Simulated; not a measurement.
## Geometry relaxation of Fe5Co (part 1 of 2)

System: Fe5Co (P4/mmm, 6 atoms in the cell).
Method: DFT PBE, scalar-relativistic, plane waves, PAW, spin-polarised.

The structure was made by a generator, so it may or may not be a known phase. Figures and captions count atoms from 1; the log counts them from 0 in places.

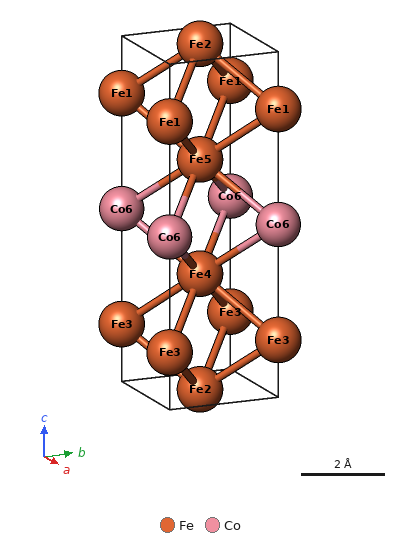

*The structure as given in the input (ball-and-stick view of the cell of the calculation, seen slightly off an axis; atoms are numbered from 1 in the order of the input).*

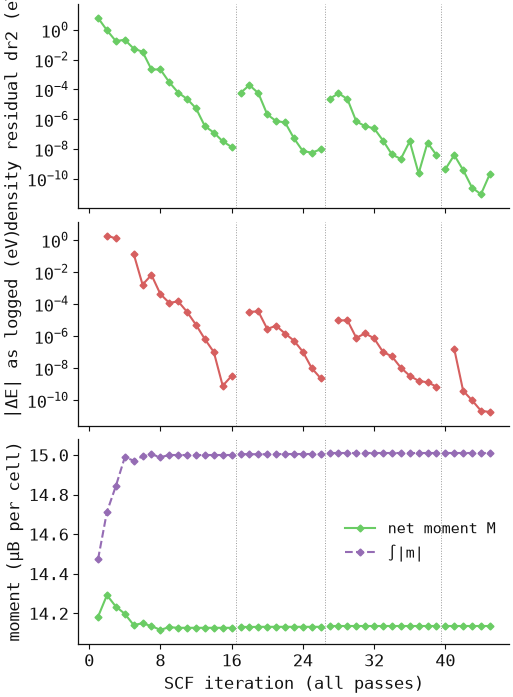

*Convergence of the self-consistent field: density residual dr2, size of the energy change and magnetic moment against the SCF iteration. The dotted lines part the SCF passes of the relaxation: geometry steps, rejected trials and re-solves on a re-selected basis.*

The passes take 16, 10, 13 and 6 iterations. The net moment goes from 14.2 to 14.1 μB per cell.

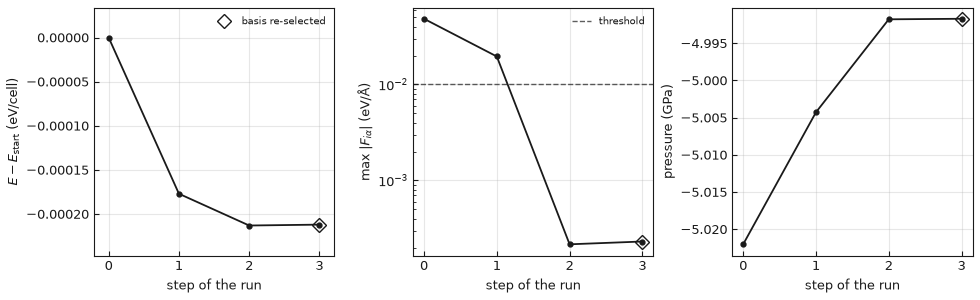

*Progress of the relaxation, step by step (the first geometry is step 0 here and step 1 in the log).*

The largest moves relative to the cell, 0.004 Å, are those of Fe4 and Fe5. Co stays in place. The space group stays P4/mmm (No. 123). Over 2 geometry steps the energy falls by 0.2 meV per cell of the calculation. The largest force component goes from 0.048 to 0.00023 eV/Å. The pressure goes from −5.02 to −4.99 GPa. A last SCF at the same geometry on a re-selected plane-wave basis shifts the energy by +0.0 meV per cell of the calculation. (Atoms are counted from 1 in the order of the input.)

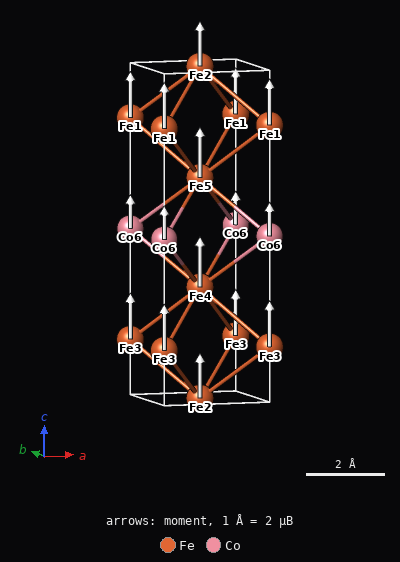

*Magnetic moments of the sites as white arrows (ball-and-stick view of the cell of the calculation, seen slightly off an axis; atoms are numbered from 1 in the order of the input); small moments hardly show. The run is collinear, so the axis drawn is arbitrary.*

Site moments: Fe4, Fe5 (2.68 μB); Fe1, Fe3 (2.46 μB); Fe2 (2.40 μB); Co6 (1.81 μB). They are counted near the atoms and needn't add up to the moment of the cell.

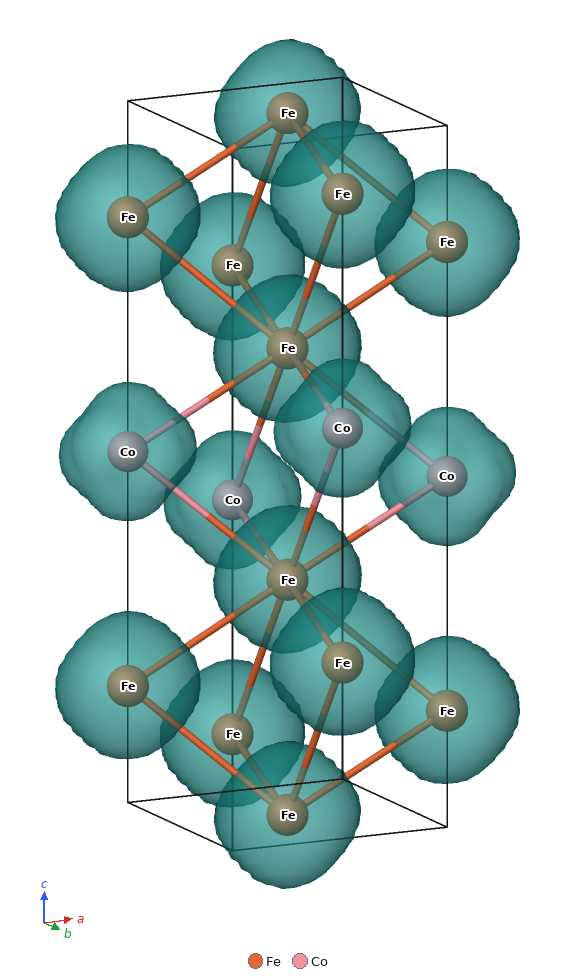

*Isosurface of the spin density at +0.15 e/Å³ (teal), seen at an oblique angle. Sticks mark near contacts. The outline is the cell set on symmetry axes.*

The cell of the calculation (6 atoms) carries 14.1 μB net. The fields are those of the smooth PAW valence density.

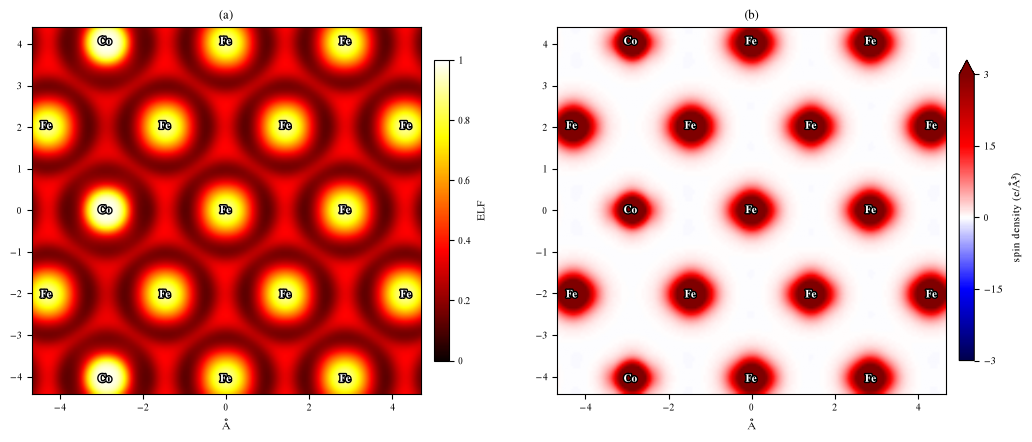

*(a) electron localisation function; (b) spin density (up minus down) on the (11̄0) plane of the conventional cell.*

The section cuts through Fe and Co sites. Fe–Co (2.48 Å): the ELF is about 0.25 at the midpoint (no localised pair between them). Fe–Fe (2.49 Å): the ELF is about 0.25 at the midpoint; no localised pair between them. The strong features right at Fe and Co lie inside the PAW spheres (semicore, d or f shells) and say nothing about bonding. The cell of the calculation (6 atoms) carries 14.1 μB net.

These pictures come from the run below.

**Input**
```yaml
crystal:
  lattice:
    - [2.8705737835, 0.0, 0.0]
    - [0.0, 2.8705737835, 0.0]
    - [0.0, 0.0, 8.6492368285]
  atoms:
    - { symbol: Fe, position: [0.0, 0.0, 0.8341459527], spin: 2.64 }
    - { symbol: Fe, position: [0.5, 0.5, 0.0], spin: 2.56 }
    - { symbol: Fe, position: [0.0, 0.0, 0.1658540473], spin: 2.64 }
    - { symbol: Fe, position: [0.5, 0.5, 0.3345778646], spin: 2.9 }
    - { symbol: Fe, position: [0.5, 0.5, 0.6654221354], spin: 2.9 }
    - { symbol: Co, position: [0.0, 0.0, 0.5], spin: 1.99 }
basis:
  ecutwfc: 420
kpoints:
  mp_grid: { grid: [14, 14, 6] }
hamiltonian:
  xc: pbe
scf:
  occupations: { method: gaussian, width: 0.1 }
output:
  forces: true
  stress: true
  eigenvalues: true
  populations: true
  write_density: true
  write_potential: true
  elf: true
  volumetric_format: npy
magnetization:
  spin_polarized: true
relax:
  adjacent_minimum: "off"
  f_tol: 0.01
  max_steps: 30
  cell: { stress_tol: 0.1, fix: [volume] }
```

Launched with:
```bash
dft run input.yaml --threads 1 --pin off --max-ram 2560MiB --backend cpu --events-out ev --progress --plain --runs-dir out
```

**What the program printed**
```
Engine: dft, x86_64-unknown-linux-gnu
Pseudopotentials: kind: paw
Pseudopotential: Fe, paw, valence charge 16, recommended cutoff 420 eV (normal), Fe.paw
Pseudopotential: Co, paw, valence charge 17, recommended cutoff 420 eV (normal), Co.paw
Functional definition: PBE
  parameter kappa = 0.804
  parameter beta = 0.06672455060314922
  exchange = pbe_x(kappa = kappa, mu = beta*pi^2/3)
  correlation = pbe_c(beta = beta)
Crystal: 6 atoms, lattice volume = 71.271 Å³
Basis set: ecut = 420 eV, 1385 PW (Γ), exchange–correlation on 40×40×120 points (8 copies of the dense FFT grid, shifted against one another)
Bands: 68, of which v1, the nominal top of the filled ones, is band 49 counted from 1 (48 counted from 0)
Symmetry: 16 space group operations
Space group: P4/mmm (ITA 123), of the structure as read, at distance tolerance 4.1e-5 Å
Magnetic group: BNS 123.339 (UNI 999), of the structure as read, at distance tolerance 4.1e-5 Å
k-points: 144 of 1176
Non-local potential: Fe, projectors of the file, l = 0: 3, l = 1: 2, l = 2: 3, l = 3: 1
Non-local potential: Co, projectors of the file, l = 0: 3, l = 1: 2, l = 2: 3, l = 3: 1
PAW form: soft (Blöchl's): semilocal exchange-correlation on the pseudo side does not see the compensation charge
PAW one-centre angular grid: Fe, 590 points (default); XC on 64 Gauss nodes
PAW one-centre angular grid: Co, 590 points (default); XC on 64 Gauss nodes
Initial density: superposition of atomic densities (chi_scale 0.1, normalization cell)
Starting moments: Σ|m| = 15.63 μB on 6 of 6 sites
Initial wavefunctions: pseudopotential atomic-orbital guess
Functional: x = pbe(κ = 0.804, μ = 0.2195149727645171), c = pbe(β = 0.06672455060314922)
SCF iter   1: F=—  HF=-27527.961993 eV  |F-HF|=—  |Δ(HF+E_count)|=         —  Δρ=7.75e-2 (↑4.47e-2 ↓7.75e-2)  dr2=6.49e0  dr2_m=4.38e-1  M=14.183 μB ∫|m|=14.473 μB  β_m=0.30  ethr=3.10e-3  ⟨swp⟩=4.8  Hψ=59306  notcnv=0  defer=337
Mixer restart at iter 1: flushing history
preconditioner: auto → Kerker (q_TF=auto, 2.872 Å⁻¹)  [metal: Δε(μ)=0.001 eV  Ē_g=7.956 eV  σ=0.100 eV  W_gap=0.01  n_scr=26 (ndim 8)  ℏωp=30.8 eV  f_vac=0.000  D(μ)=4.65/eV (n_scr^D=56)]
spin=Collinear: Kerker preconditioning applied to the charge; magnetization (m = ρ↑ − ρ↓) channel mixes plain (no charge-response kernel on spin).
SCF iter   2: F=—  HF=-27526.080954 eV  |F-HF|=—  |Δ(HF+E_count)|=    1.88e0  Δρ=4.05e-2 (↑1.21e-2 ↓4.05e-2)  dr2=9.56e-1  dr2_m=3.49e-1  M=14.292 μB ∫|m|=14.713 μB  β_m=0.39  ethr=3.10e-3  ⟨swp⟩=2.3  Hψ=31610  notcnv=0  defer=2052
SCF iter   3: F=—  HF=-27527.352850 eV  |F-HF|=—  |Δ(HF+E_count)|=    1.27e0  Δρ=1.62e-2 (↑1.62e-2 ↓1.54e-2)  dr2=1.79e-1  dr2_m=1.36e-1  M=14.234 μB ∫|m|=14.843 μB  β_m=0.62  ethr=9.85e-4  ⟨swp⟩=2.0  Hψ=24348  notcnv=0  defer=2051
SCF iter   4: F=—  HF=-27528.566845 eV  |F-HF|=—  |Δ(HF+E_count)|=         —  Δρ=1.39e-2 (↑1.39e-2 ↓1.16e-2)  dr2=2.21e-1  dr2_m=3.20e-2  M=14.198 μB ∫|m|=14.988 μB  β_m=0.62  ethr=1.85e-4  ⟨swp⟩=2.4  Hψ=32973  notcnv=0  defer=2088
Mixer restart at iter 4: flushing history
SCF iter   5: F=—  HF=-27528.705225 eV  |F-HF|=—  |Δ(HF+E_count)|=   1.38e-1  Δρ=6.26e-3 (↑6.26e-3 ↓4.56e-3)  dr2=5.62e-2  dr2_m=3.22e-3  M=14.141 μB ∫|m|=14.972 μB  β_m=0.59  ethr=1.85e-4  ⟨swp⟩=2.2  Hψ=38852  notcnv=0  defer=2084
SCF iter   6: F=—  HF=-27528.706879 eV  |F-HF|=—  |Δ(HF+E_count)|=   1.65e-3  Δρ=4.81e-3 (↑4.16e-3 ↓4.81e-3)  dr2=3.42e-2  dr2_m=2.91e-3  M=14.150 μB ∫|m|=14.993 μB  β_m=0.64  ethr=5.79e-5  ⟨swp⟩=2.0  Hψ=38173  notcnv=0  defer=2091
SCF iter   7: F=—  HF=-27528.713503 eV  |F-HF|=—  |Δ(HF+E_count)|=   6.62e-3  Δρ=1.41e-3 (↑1.14e-3 ↓1.41e-3)  dr2=2.21e-3  dr2_m=3.99e-4  M=14.135 μB ∫|m|=15.003 μB  β_m=0.71  ethr=3.53e-5  ⟨swp⟩=2.0  Hψ=36689  notcnv=0  defer=2087
SCF iter   8: F=—  HF=-27528.713924 eV  |F-HF|=—  |Δ(HF+E_count)|=   4.21e-4  Δρ=1.61e-3 (↑1.61e-3 ↓1.16e-3)  dr2=2.22e-3  dr2_m=3.69e-4  M=14.117 μB ∫|m|=14.989 μB  β_m=0.71  ethr=2.28e-6  ⟨swp⟩=2.2  Hψ=32606  notcnv=0  defer=2087
SCF iter   9: F=—  HF=-27528.713805 eV  |F-HF|=—  |Δ(HF+E_count)|=   1.19e-4  Δρ=7.07e-4 (↑7.07e-4 ↓2.60e-4)  dr2=3.08e-4  dr2_m=1.15e-4  M=14.130 μB ∫|m|=15.000 μB  β_m=0.84  ethr=2.28e-6  ⟨swp⟩=2.0  Hψ=33723  notcnv=0  defer=2088
SCF iter  10: F=—  HF=-27528.713954 eV  |F-HF|=—  |Δ(HF+E_count)|=   1.48e-4  Δρ=2.66e-4 (↑2.66e-4 ↓1.42e-4)  dr2=6.13e-5  dr2_m=8.70e-6  M=14.127 μB ∫|m|=15.000 μB  β_m=0.70  ethr=3.17e-7  ⟨swp⟩=2.0  Hψ=27726  notcnv=0  defer=2088
SCF iter  11: F=—  HF=-27528.713921 eV  |F-HF|=—  |Δ(HF+E_count)|=   3.23e-5  Δρ=1.72e-4 (↑6.43e-5 ↓1.72e-4)  dr2=2.32e-5  dr2_m=2.68e-6  M=14.127 μB ∫|m|=15.000 μB  β_m=0.70  ethr=6.31e-8  ⟨swp⟩=2.0  Hψ=31036  notcnv=0  defer=2088
SCF iter  12: F=—  HF=-27528.713927 eV  |F-HF|=—  |Δ(HF+E_count)|=   5.08e-6  Δρ=8.34e-5 (↑2.63e-5 ↓8.34e-5)  dr2=5.43e-6  dr2_m=7.10e-7  M=14.127 μB ∫|m|=15.000 μB  β_m=0.85  ethr=2.39e-8  ⟨swp⟩=1.6  Hψ=22930  notcnv=0  defer=2088
SCF iter  13: F=—  HF=-27528.713927 eV  |F-HF|=—  |Δ(HF+E_count)|=   6.44e-7  Δρ=1.68e-5 (↑1.68e-5 ↓1.64e-5)  dr2=3.38e-7  dr2_m=7.84e-8  M=14.127 μB ∫|m|=15.000 μB  β_m=0.92  ethr=5.60e-9  ⟨swp⟩=2.0  Hψ=27256  notcnv=0  defer=2088
SCF iter  14: F=—  HF=-27528.713927 eV  |F-HF|=—  |Δ(HF+E_count)|=   1.01e-7  Δρ=7.93e-6 (↑7.25e-6 ↓7.93e-6)  dr2=1.27e-7  dr2_m=7.87e-9  M=14.127 μB ∫|m|=15.000 μB  β_m=0.92  ethr=3.48e-10  ⟨swp⟩=2.2  Hψ=24184  notcnv=0  defer=2088
SCF iter  15: F=—  HF=-27528.713927 eV  |F-HF|=—  |Δ(HF+E_count)|=  7.93e-10  Δρ=4.08e-6 (↑4.08e-6 ↓2.85e-6)  dr2=3.29e-8  dr2_m=5.19e-10  M=14.127 μB ∫|m|=15.000 μB  β_m=0.78  ethr=1.31e-10  ⟨swp⟩=2.1  Hψ=26702  notcnv=0  defer=2088
SCF iter  16: F=-27528.713927 eV  HF=-27528.713927 eV  |F-HF|=1.17e-8  |Δ(HF+E_count)|=   3.26e-9  Δρ=2.66e-6 (↑2.16e-6 ↓2.66e-6)  dr2=1.36e-8  dr2_m=5.64e-10  M=14.127 μB ∫|m|=15.000 μB  ethr=3.39e-11  ⟨swp⟩=10.7  Hψ=124162  notcnv=0
SCF 1 converged in 16 iterations: F = -27528.713927 eV  dr2 = 1.36e-8
  greatest PAW one-centre occupation: 1.002 electrons in one spin orbital (limit 2), on the Fe atom at site 4 (counted from 0), in its partial waves of l = 1
relax step   1: F+E_penalty+E_count = -27528.71392726 eV  Δ(F+E_penalty+E_count) = +0.000e0 eV  max|allowed force component| = 4.841e-2 eV/Å  Δτ_max = 0.0000 Å  P = -5.022 GPa  Ω = 71.271 Å³  fix = [volume]  reactions: volume -5.022 GPa  (16 SCF iters, dr2 threshold 1.00e-7 eV, accepted)
Initial density: handed on by an earlier stage of this run
Starting moments: Σ|m| = 15.63 μB on 6 of 6 sites; this step starts from the density that it was given
Initial wavefunctions: those handed on with the density
iter 1 solved again at ethr=6.27e-8 eV; its pass at ethr=3.10e-3 eV (dr2=6.09e-5 eV) is discarded
SCF iter   1: F=—  HF=-27528.714096 eV  |F-HF|=—  |Δ(HF+E_count)|=         —  Δρ=3.05e-4 (↑2.65e-4 ↓3.05e-4)  dr2=5.91e-5  dr2_m=3.66e-5  M=14.132 μB ∫|m|=15.005 μB  β_m=0.65  ethr=6.27e-8  ⟨swp⟩=2.5  Hψ=75835  notcnv=0
preconditioner: auto → none  [metal: Δε(μ)=0.002 eV  Ē_g=8.123 eV  σ=0.100 eV  W_gap=0.01  n_scr=4 (ndim 8)  ℏωp=30.8 eV  f_vac=0.000  D(μ)=3.78/eV (n_scr^D=40)]
SCF iter   2: F=—  HF=-27528.714129 eV  |F-HF|=—  |Δ(HF+E_count)|=   3.33e-5  Δρ=1.48e-4 (↑1.48e-4 ↓1.37e-4)  dr2=1.95e-4  dr2_m=3.55e-6  M=14.131 μB ∫|m|=15.004 μB  β_m=0.34  ethr=6.10e-8  ⟨swp⟩=2.0  Hψ=33575  notcnv=0
SCF iter   3: F=—  HF=-27528.714094 eV  |F-HF|=—  |Δ(HF+E_count)|=   3.45e-5  Δρ=1.52e-4 (↑7.85e-5 ↓1.52e-4)  dr2=5.69e-5  dr2_m=6.77e-6  M=14.132 μB ∫|m|=15.004 μB  β_m=0.29  ethr=6.10e-8  ⟨swp⟩=2.0  Hψ=26032  notcnv=0
SCF iter   4: F=—  HF=-27528.714097 eV  |F-HF|=—  |Δ(HF+E_count)|=   2.82e-6  Δρ=9.30e-5 (↑6.73e-5 ↓9.30e-5)  dr2=2.10e-6  dr2_m=3.89e-6  M=14.132 μB ∫|m|=15.004 μB  β_m=0.36  ethr=5.87e-8  ⟨swp⟩=1.0  Hψ=19584  notcnv=0
SCF iter   5: F=—  HF=-27528.714102 eV  |F-HF|=—  |Δ(HF+E_count)|=   4.42e-6  Δρ=4.10e-5 (↑3.40e-5 ↓4.10e-5)  dr2=7.49e-7  dr2_m=8.05e-7  M=14.132 μB ∫|m|=15.005 μB  β_m=0.47  ethr=2.17e-9  ⟨swp⟩=2.0  Hψ=33250  notcnv=0
SCF iter   6: F=—  HF=-27528.714103 eV  |F-HF|=—  |Δ(HF+E_count)|=   1.44e-6  Δρ=2.50e-5 (↑1.72e-5 ↓2.50e-5)  dr2=6.13e-7  dr2_m=1.95e-7  M=14.132 μB ∫|m|=15.005 μB  β_m=0.50  ethr=7.72e-10  ⟨swp⟩=2.0  Hψ=33546  notcnv=0
SCF iter   7: F=—  HF=-27528.714104 eV  |F-HF|=—  |Δ(HF+E_count)|=   5.23e-7  Δρ=1.05e-5 (↑9.40e-6 ↓1.05e-5)  dr2=5.23e-8  dr2_m=5.69e-8  M=14.132 μB ∫|m|=15.005 μB  β_m=0.55  ethr=6.32e-10  ⟨swp⟩=2.0  Hψ=26378  notcnv=0
SCF iter   8: F=—  HF=-27528.714104 eV  |F-HF|=—  |Δ(HF+E_count)|=   1.06e-7  Δρ=5.23e-6 (↑5.23e-6 ↓3.40e-6)  dr2=7.21e-9  dr2_m=1.03e-8  M=14.132 μB ∫|m|=15.005 μB  β_m=0.61  ethr=5.39e-11  ⟨swp⟩=2.0  Hψ=33572  notcnv=0
SCF iter   9: F=—  HF=-27528.714104 eV  |F-HF|=—  |Δ(HF+E_count)|=   9.95e-9  Δρ=2.29e-6 (↑1.17e-6 ↓2.29e-6)  dr2=5.72e-9  dr2_m=5.83e-10  M=14.132 μB ∫|m|=15.005 μB  β_m=0.57  ethr=7.43e-12  ⟨swp⟩=2.0  Hψ=32434  notcnv=0
SCF iter  10: F=-27528.714104 eV  HF=-27528.714104 eV  |F-HF|=8.72e-9  |Δ(HF+E_count)|=   2.34e-9  Δρ=2.42e-6 (↑2.13e-6 ↓2.42e-6)  dr2=9.34e-9  dr2_m=9.91e-10  M=14.132 μB ∫|m|=15.005 μB  ethr=5.90e-12  ⟨swp⟩=4.5  Hψ=97189  notcnv=0
SCF 2 converged in 10 iterations: F = -27528.714104 eV  dr2 = 9.34e-9
relax step   2: F+E_penalty+E_count = -27528.71410375 eV  Δ(F+E_penalty+E_count) = -1.765e-4 eV  max|allowed force component| = 1.959e-2 eV/Å  Δτ_max = 0.0026 Å  P = -5.004 GPa  Ω = 71.271 Å³  energy of the carried Pulay correction = +1.583e-17 eV  fix = [volume]  reactions: volume -5.004 GPa  (10 SCF iters, dr2 threshold 1.46e-7 eV, accepted)
iter 1 solved again at ethr=2.46e-8 eV; its pass at ethr=3.10e-3 eV (dr2=2.39e-5 eV) is discarded
```

Run time: the PBE fixed-volume relaxation behind this (6 atoms in its input) needed 9.2 min on one thread of Intel Xeon Platinum 8259CL (Skylake/Cascade Lake), with a peak memory of 1.2 GiB. The host was shared with other jobs. The program was a development build.
